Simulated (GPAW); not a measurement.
# Si/Au(111): work function by functional and basis, part 2 of 2

Aim: the work function of both faces of Si/Au(111), and its spread over functionals and bases.

GPAW 26.7.0; GPAW, PAW setups; slab in vacuum, relaxation (the session's first sound run).

So far, upper work function (eV): step 2 (relaxation, PBE, GPAW) 4.48; step 4 (self-consistent run: xc = "vdW-DF2", GPAW, PAW setups, GPAW) 4.64.

## Step 5: OptPBE vdW: xc = "optPBE-vdW"

The same geometry under optPBE-vdW, to see how far the functional moves the levels against the vacuum (the van der Waals functionals take revPBE setups).

run.py

```python
import json
import numpy as np
from ase import Atoms
from gpaw import GPAW, PW

slab = Atoms(
    ['Au', 'Au', 'Au', 'Au', 'Si'],
    positions=[
        [0.00000, 0.00000, 7.00000],
        [1.44250, 0.83283, 9.35559],
        [2.88500, 1.66565, 11.84860],
        [0.00000, 0.00000, 14.38730],
        [1.44250, 0.83283, 16.56160]],
    cell=[[2.885, 0.0, 0.0], [1.4425, 2.49848, 0.0], [0.0, 0.0, 23.05469]],
    pbc=[True, True, False])

slab.calc = GPAW(mode=PW(400), xc='optPBE-vdW', kpts={'size': (13, 13, 1), 'gamma': True},
                 occupations={'name': 'fermi-dirac', 'width': 0.1}, nbands='200%',
                 convergence={'density': 1e-05}, maxiter=200,
                 poissonsolver={'dipolelayer': 'xy'},
                 symmetry={'tolerance': 1e-3}, txt='slab.txt')
result = {}
energy = slab.get_potential_energy()
fermi = slab.calc.get_fermi_level()
v = slab.calc.get_electrostatic_potential().mean((0, 1)) - fermi
n = slab.calc.get_pseudo_density().mean((0, 1))
L = slab.cell[2, 2]
z = np.arange(len(v)) * L / len(v)
low, high = slab.positions[:, 2].min(), slab.positions[:, 2].max()
below, above = np.interp([low - 4.8, high + 4.8], z, v)
slopes = [np.interp(x, z, np.gradient(v, z)) for x in (low - 4.8, high + 4.8)]
eps = np.array([[slab.calc.get_eigenvalues(k, s) for k in range(len(slab.calc.get_ibz_k_points()))]
                for s in range(slab.calc.get_number_of_spins())]) - fermi
top, bottom = eps[eps < 0].max(), eps[eps > 0].min()
dipole = slab.get_dipole_moment()[2]
print(f'energy {energy:.4f} eV, Fermi level {fermi:.4f} eV, dipole {dipole:.5f} e A')
print(f'potential 4.8 A off the faces, from the Fermi level: lower {below:.4f} eV, upper {above:.4f} eV')
print(f'slope of the potential there: lower {slopes[0]:.5f}, upper {slopes[1]:.5f} eV/A')
print(f'nearest levels on the mesh: {top:.4f} and {bottom:.4f} eV')
print('magnetic moment', round(slab.get_magnetic_moment(), 3))
result.update(energy=energy, fermi=fermi, dipole=dipole, below=below, above=above, slopes=slopes, edges=[top, bottom],
              z=z.tolist(), v=v.tolist(), n=n.tolist(), positions=slab.positions.tolist(),
              forces=slab.get_forces(apply_constraint=False).tolist(), moments=slab.get_magnetic_moments().tolist())
json.dump(result, open('result.json', 'w'))
```

Command:

```bash
$ OMP_NUM_THREADS=1 OPENBLAS_NUM_THREADS=1 python run.py
```

The log of the run:

```text
energy -86.7458 eV, Fermi level 2.4396 eV, dipole 0.03016 e A
potential 4.8 A off the faces, from the Fermi level: lower 5.3738 eV, upper 4.6131 eV
slope of the potential there: lower -0.00063, upper 0.00046 eV/A
nearest levels on the mesh: -0.0085 and 0.0509 eV
magnetic moment 0.0
```

The job ended after 1.8 min (1 thread of Arm Neoverse V1, shared host; peak memory 0.33 GiB).

Numbers from this step:

| Item | Value |
| --- | --- |
| dipole along the normal | 0.03016 e·Å |
| levels nearest the Fermi level on the mesh | -0.008455, 0.05094 eV from the Fermi level |
| upper work function | 4.613 eV |
| lower work function | 5.374 eV |

The electrostatic potential energy of an electron (without an applied field's), less the Fermi level, planar mean oscillates, so the rows of the table below give means over windows of 2.35 Å about each position, cut where the curve ends. Its maxima inside the range that stand out by 2 % of the span (Å: eV): 8.2: 0.318, 10.6: 1.11, 13.1: 1.12, 15.5: -1.44. Its minima: 7.0: -23.1, 9.4: -23.3, 11.8: -23.5, 14.4: -24.0, 16.5: -18.3.

Electrostatic potential energy of an electron (without an applied field's), less the Fermi level, planar mean against z; means over each step:

| z (Å) | electrostatic potential energy of an electron (without an applied field's), less the Fermi level, planar mean (eV) |
| --- | --- |
| 1.18 | 5.34 |
| 3.53 | 5.35 |
| 5.88 | -2.88 |
| 8.23 | -9.78 |
| 10.58 | -8.30 |
| 12.93 | -8.20 |
| 15.28 | -11.2 |
| 17.63 | -2.59 |
| 19.98 | 4.59 |
| 22.33 | 4.63 |

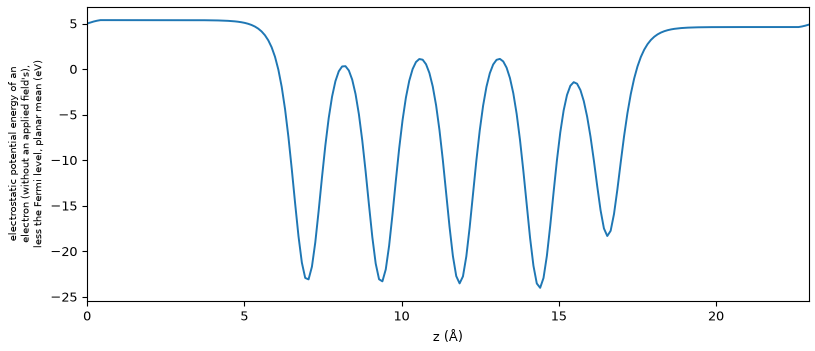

Electrostatic potential energy of an electron (without an applied field's), less the Fermi level, planar mean, plotted against z.

The upper face's work function is 4.613 eV, against 4.482 eV in the first plane-wave PBE run at this geometry.

## Step 6: Self-consistent run: xc = "RPBE"

The same geometry under RPBE, to see how far the functional moves the levels against the vacuum.

run.py: that of step 5 with these lines changed.

```diff
@@ -16,3 +16,3 @@
 
-slab.calc = GPAW(mode=PW(400), xc='optPBE-vdW', kpts={'size': (13, 13, 1), 'gamma': True},
+slab.calc = GPAW(mode=PW(400), xc='RPBE', kpts={'size': (13, 13, 1), 'gamma': True},
                  occupations={'name': 'fermi-dirac', 'width': 0.1}, nbands='200%',
```

The log of the run:

```text
energy -14.2334 eV, Fermi level 2.6117 eV, dipole 0.02435 e A
potential 4.8 A off the faces, from the Fermi level: lower 5.0288 eV, upper 4.4138 eV
slope of the potential there: lower -0.00046, upper 0.00030 eV/A
nearest levels on the mesh: -0.0528 and 0.0003 eV
magnetic moment 0.0
```

Elapsed: 94 s, on 1 thread; peak memory 0.22 GiB.

Numbers from this step:

```
dipole along the normal                    : 0.02435 e·Å
levels nearest the Fermi level on the mesh : -0.05284, 3.49e-4 eV from the Fermi level
upper work function                        : 4.414 eV
lower work function                        : 5.029 eV
```

The electrostatic potential energy of an electron (without an applied field's), less the Fermi level, planar mean oscillates, so the rows of the table below give means over windows of 2.35 Å about each position, cut where the curve ends. Its maxima inside the range that stand out by 2 % of the span (Å: eV): 8.2: 0.295, 10.6: 1.09, 13.1: 1.10, 15.5: -1.45. Its minima: 7.0: -23.3, 9.4: -23.5, 11.8: -23.7, 14.4: -24.2, 16.5: -18.4.

The electrostatic potential energy of an electron (without an applied field's), less the Fermi level, planar mean by z; means over each step:

| z (Å) | electrostatic potential energy of an electron (without an applied field's), less the Fermi level, planar mean (eV) |
| --- | --- |
| 1.18 | 5.00 |
| 3.53 | 5.01 |
| 5.88 | -3.09 |
| 8.23 | -9.87 |
| 10.58 | -8.38 |
| 12.93 | -8.29 |
| 15.28 | -11.3 |
| 17.63 | -2.69 |
| 19.98 | 4.40 |
| 22.33 | 4.43 |

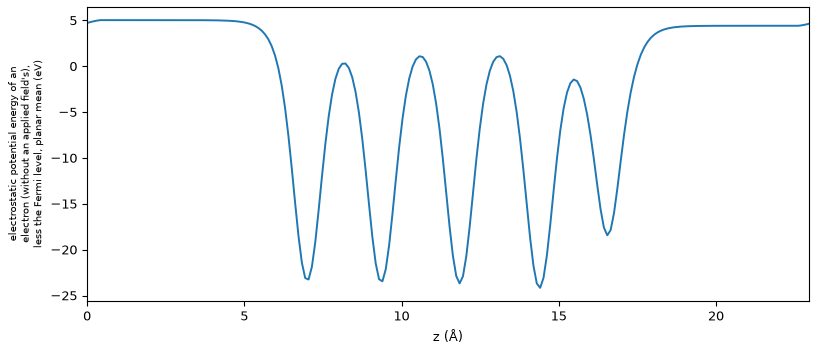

Electrostatic potential energy of an electron (without an applied field's), less the Fermi level, planar mean against z.

The upper face's work function is 4.414 eV, against 4.482 eV in the first plane-wave PBE run at this geometry.

## Step 7: Self-consistent run: xc = "LDA"

The same geometry under LDA, to see how far the functional moves the levels against the vacuum.

run.py: that of step 6 with these lines changed.

```diff
@@ -16,3 +16,3 @@
 
-slab.calc = GPAW(mode=PW(400), xc='RPBE', kpts={'size': (13, 13, 1), 'gamma': True},
+slab.calc = GPAW(mode=PW(400), xc='LDA', kpts={'size': (13, 13, 1), 'gamma': True},
                  occupations={'name': 'fermi-dirac', 'width': 0.1}, nbands='200%',
```

The log of the run:

```text
energy -21.9141 eV, Fermi level 2.1698 eV, dipole 0.03903 e A
potential 4.8 A off the faces, from the Fermi level: lower 5.6320 eV, upper 4.6484 eV
slope of the potential there: lower -0.00029, upper 0.00026 eV/A
nearest levels on the mesh: -0.0012 and 0.0442 eV
magnetic moment 0.0
```

Elapsed: 92 s, on 1 thread; peak memory 0.22 GiB.

This step gave:

```yaml
dipole_along_the_normal: 0.03903 e·Å
levels_nearest_the_fermi_level_on_the_mesh: -0.001152, 0.04418 eV from the Fermi level
upper_work_function: 4.648 eV
lower_work_function: 5.632 eV
```

The electrostatic potential energy of an electron (without an applied field's), less the Fermi level, planar mean oscillates, so the rows of the table below give means over windows of 2.35 Å about each position, cut where the curve ends. Its maxima inside the range that stand out by 2 % of the span (Å: eV): 8.2: 0.895, 10.6: 1.68, 13.1: 1.68, 15.5: -1.05. Its minima: 7.0: -22.9, 9.4: -23.0, 11.8: -23.3, 14.4: -23.8, 16.5: -18.1.

The electrostatic potential energy of an electron (without an applied field's), less the Fermi level, planar mean by z; means over each step:

| z (Å) | electrostatic potential energy of an electron (without an applied field's), less the Fermi level, planar mean (eV) |
| --- | --- |
| 1.18 | 5.59 |
| 3.53 | 5.62 |
| 5.88 | -2.54 |
| 8.23 | -9.36 |
| 10.58 | -7.86 |
| 12.93 | -7.78 |
| 15.28 | -10.9 |
| 17.63 | -2.46 |
| 19.98 | 4.63 |
| 22.33 | 4.68 |

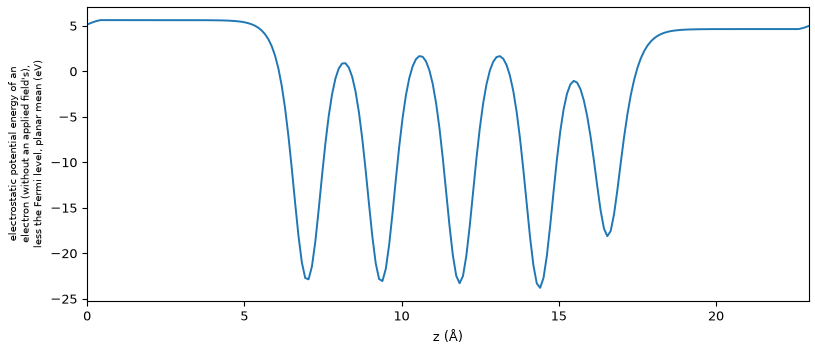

Electrostatic potential energy of an electron (without an applied field's), less the Fermi level, planar mean, plotted against z.

The upper face's work function is 4.648 eV, against 4.482 eV in the first plane-wave PBE run at this geometry.

## Step 8: Self-consistent run: xc = "revPBE"

The same geometry under revPBE, to see how far the functional moves the levels against the vacuum.

run.py: that of step 7 with these lines changed.

```diff
@@ -16,3 +16,3 @@
 
-slab.calc = GPAW(mode=PW(400), xc='LDA', kpts={'size': (13, 13, 1), 'gamma': True},
+slab.calc = GPAW(mode=PW(400), xc='revPBE', kpts={'size': (13, 13, 1), 'gamma': True},
                  occupations={'name': 'fermi-dirac', 'width': 0.1}, nbands='200%',
```

The log of the run:

```text
energy -14.6654 eV, Fermi level 2.5908 eV, dipole 0.02529 e A
potential 4.8 A off the faces, from the Fermi level: lower 5.0505 eV, upper 4.4119 eV
slope of the potential there: lower -0.00043, upper 0.00029 eV/A
nearest levels on the mesh: -0.0514 and 0.0005 eV
magnetic moment 0.0
```

Elapsed: 95 s, on 1 thread; peak memory 0.22 GiB.

This step gave:

- dipole along the normal: 0.02529 e·Å
- levels nearest the Fermi level on the mesh: -0.05144, 4.83e-4 eV from the Fermi level
- upper work function: 4.412 eV
- lower work function: 5.051 eV

The electrostatic potential energy of an electron (without an applied field's), less the Fermi level, planar mean oscillates, so the rows of the table below give means over windows of 2.35 Å about each position, cut where the curve ends. Its maxima inside the range that stand out by 2 % of the span (Å: eV): 8.2: 0.333, 10.6: 1.13, 13.1: 1.14, 15.5: -1.42. Its minima: 7.0: -23.2, 9.4: -23.4, 11.8: -23.7, 14.4: -24.1, 16.5: -18.4.

Table of electrostatic potential energy of an electron (without an applied field's), less the Fermi level, planar mean by z; means over each step:

| z (Å) | electrostatic potential energy of an electron (without an applied field's), less the Fermi level, planar mean (eV) |
| --- | --- |
| 1.18 | 5.03 |
| 3.53 | 5.03 |
| 5.88 | -3.06 |
| 8.23 | -9.84 |
| 10.58 | -8.35 |
| 12.93 | -8.25 |
| 15.28 | -11.3 |
| 17.63 | -2.68 |
| 19.98 | 4.39 |
| 22.33 | 4.43 |

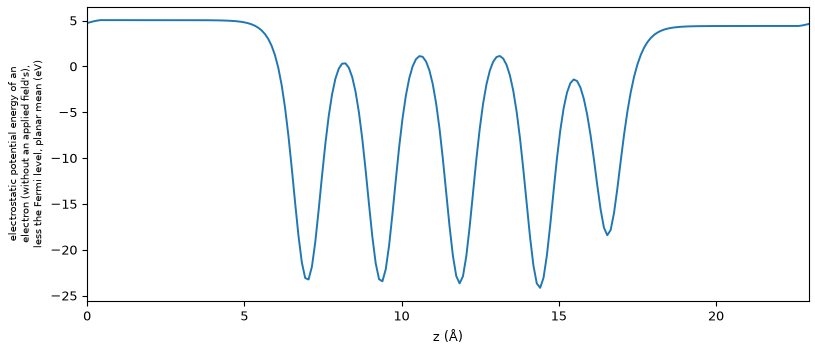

Electrostatic potential energy of an electron (without an applied field's), less the Fermi level, planar mean, plotted against z.

The upper face's work function is 4.412 eV, against 4.482 eV in the first plane-wave PBE run at this geometry.

## Step 9: Real-space grid: mode = "fd"

A real-space grid is a second complete basis, so it checks the plane-wave result.

run.py: that of step 8 with these lines changed.

```diff
@@ -3,3 +3,3 @@
 from ase import Atoms
-from gpaw import GPAW, PW
+from gpaw import GPAW
 
@@ -16,3 +16,3 @@
 
-slab.calc = GPAW(mode=PW(400), xc='revPBE', kpts={'size': (13, 13, 1), 'gamma': True},
+slab.calc = GPAW(mode='fd', h=0.18, xc='PBE', kpts={'size': (13, 13, 1), 'gamma': True},
                  occupations={'name': 'fermi-dirac', 'width': 0.1}, nbands='200%',
```

The log of the run:

```text
energy -17.2430 eV, Fermi level -4.8458 eV, dipole 0.02914 e A
potential 4.8 A off the faces, from the Fermi level: lower 5.2098 eV, upper 4.4815 eV
slope of the potential there: lower -0.00035, upper 0.00024 eV/A
nearest levels on the mesh: -0.0520 and 0.0017 eV
magnetic moment 0.0
```

The job ended after 5.2 min (1 thread; peak memory 0.61 GiB).

Numbers from this step:

* dipole along the normal: 0.02914 e·Å
* levels nearest the Fermi level on the mesh: -0.05196, 0.001729 eV from the Fermi level
* upper work function: 4.482 eV
* lower work function: 5.210 eV

The upper face's work function is 4.482 eV, against 4.482 eV in the first plane-wave PBE run at this geometry.

## Step 10: Atomic orbitals: mode = "lcao"

Atom-centred orbitals end a few angstrom from the surface, which tests how much the density's tail matters.

run.py: that of step 9 with these lines changed.

```diff
@@ -16,4 +16,4 @@
 
-slab.calc = GPAW(mode='fd', h=0.18, xc='PBE', kpts={'size': (13, 13, 1), 'gamma': True},
-                 occupations={'name': 'fermi-dirac', 'width': 0.1}, nbands='200%',
+slab.calc = GPAW(mode='lcao', basis='dzp', h=0.18, xc='PBE', kpts={'size': (13, 13, 1), 'gamma': True},
+                 occupations={'name': 'fermi-dirac', 'width': 0.1}, nbands='120%',
                  convergence={'density': 1e-05}, maxiter=200,
```

The log of the run:

```text
energy -15.1761 eV, Fermi level -4.6967 eV, dipole 0.00597 e A
potential 4.8 A off the faces, from the Fermi level: lower 4.7700 eV, upper 4.6234 eV
slope of the potential there: lower -0.00000, upper -0.00000 eV/A
nearest levels on the mesh: -0.0000 and 0.0199 eV
magnetic moment 0.0
```

Wall time 97 s (1 thread); peak memory 0.24 GiB.

Numbers from this step:

```yaml
dipole_along_the_normal: 0.005967 e·Å
levels_nearest_the_fermi_level_on_the_mesh: -5.12e-7, 0.01985 eV from the Fermi level
upper_work_function: 4.623 eV
lower_work_function: 4.770 eV
```

The electrostatic potential energy of an electron (without an applied field's), less the Fermi level, planar mean oscillates, so the rows of the table below give means over windows of 2.43 Å about each position, cut where the curve ends. Its maxima inside the range that stand out by 2 % of the span (Å: eV): 8.2: -0.111, 10.6: 0.841, 13.1: 0.888, 15.5: -1.64. Its minima: 7.0: -23.6, 9.4: -23.9, 11.9: -23.8, 14.4: -24.4, 16.6: -18.4.

Electrostatic potential energy of an electron (without an applied field's), less the Fermi level, planar mean against z; means over each step:

| z (Å) | electrostatic potential energy of an electron (without an applied field's), less the Fermi level, planar mean (eV) |
| --- | --- |
| 1.22 | 4.77 |
| 3.65 | 4.76 |
| 6.08 | -5.52 |
| 8.51 | -10.5 |
| 10.94 | -9.27 |
| 13.37 | -9.04 |
| 15.80 | -10.1 |
| 18.23 | 2.27 |
| 20.66 | 4.62 |

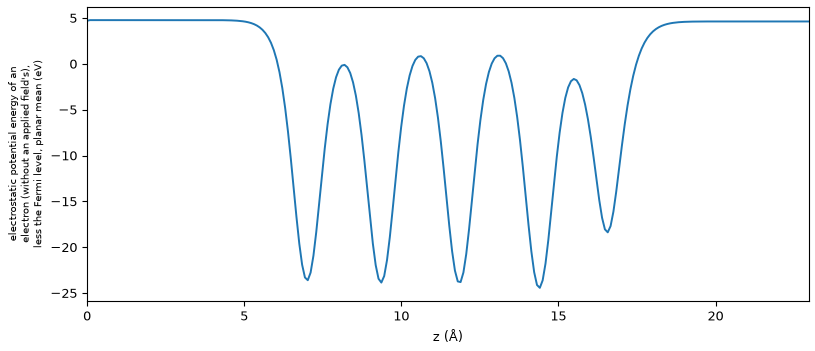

Electrostatic potential energy of an electron (without an applied field's), less the Fermi level, planar mean, plotted against z.

The upper face's work function is 4.623 eV, against 4.482 eV in the first plane-wave PBE run at this geometry.

## Step 11: All levels side by side

Times are for 1 thread of Arm Neoverse V1, shared host. The runs compared:

| no. | run | upper work function (eV) | lower work function (eV) | time | memory (GiB) |
| --- | --- | --- | --- | --- | --- |
| 1 | pw | 4.482 | 5.213 | 91 s | 0.22 |
| 2 | vdW DF2 | 4.642 | 5.530 | 2.7 min | 0.33 |
| 3 | optPBE vdW | 4.613 | 5.374 | 1.8 min | 0.33 |
| 4 | RPBE | 4.414 | 5.029 | 94 s | 0.22 |
| 5 | LDA | 4.648 | 5.632 | 92 s | 0.22 |
| 6 | revPBE | 4.412 | 5.051 | 95 s | 0.22 |
| 7 | fd | 4.482 | 5.210 | 5.2 min | 0.61 |
| 8 | lcao | 4.623 | 4.770 | 97 s | 0.24 |

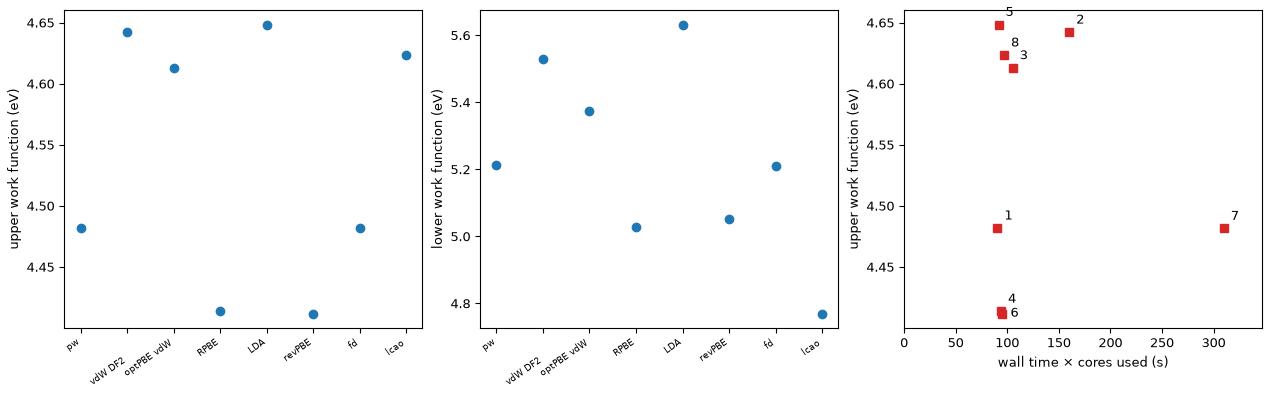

The series as plots; the last panel sets the first result against cost, with the runs numbered as in the table.

## Step 12: Side by side

Results and costs are gathered.

This step: comparison of work functions, dipole and cost (GPAW 26.7.0).

Ladder, by row:

| step | code | work function, upper (eV) | work function, lower (eV) | dipole (e Å) | wall time (s) | peak memory (GiB) | threads |
| --- | --- | --- | --- | --- | --- | --- | --- |
| pw | GPAW | 4.482 | 5.213 | 0.02896 | 90.53 | 0.22 | 1 |
| vdW-DF2 | GPAW | 4.642 | 5.53 | 0.03524 | 160.1 | 0.33 | 1 |
| optPBE-vdW | GPAW | 4.613 | 5.374 | 0.03016 | 105.4 | 0.33 | 1 |
| RPBE | GPAW | 4.414 | 5.029 | 0.02435 | 94.05 | 0.22 | 1 |
| LDA | GPAW | 4.648 | 5.632 | 0.03903 | 91.6 | 0.22 | 1 |
| revPBE | GPAW | 4.412 | 5.051 | 0.02529 | 95.05 | 0.22 | 1 |
| fd | GPAW | 4.482 | 5.21 | 0.02914 | 310 | 0.61 | 1 |
| lcao | GPAW | 4.623 | 4.77 | 0.005967 | 96.95 | 0.24 | 1 |

## Step 13: Results

```yaml
work_function_upper_and_lower_face: 4.482 and 5.213 eV
dipole_along_the_normal: 0.0290 e Å
```

With plane waves and PBE the work function is 4.48 eV on the upper face and 5.21 eV on the lower. The two faces differ by 0.73 eV, the step that the slab's dipole makes (e p/(ε0 A) gives 0.73 eV), so the dipole layer is needed. Over the sound runs of the table the upper face's work function spans 4.412 (revPBE) to 4.648 eV (LDA). Atomic orbitals miss the plane-wave value by 0.14 eV, since they describe the tail of the density in the vacuum poorly. The cell of 7.21 Å² holds one Si, started on one chosen site; other sites and coverages weren't tried. The in-plane lattice was kept as typed, which isn't the functional's own and leaves some strain; spin-orbit coupling and temperature are left out.

[Logs are printed without paths, hosts, clocks, repeated set-up lines and the standing remarks that a program may print on its own settings, such as how far it seeks lower states.]

[Hosts, paths, dates, database ids (printed as entryN), source tags and the programs' standing remarks are cut or masked in the printed files.]
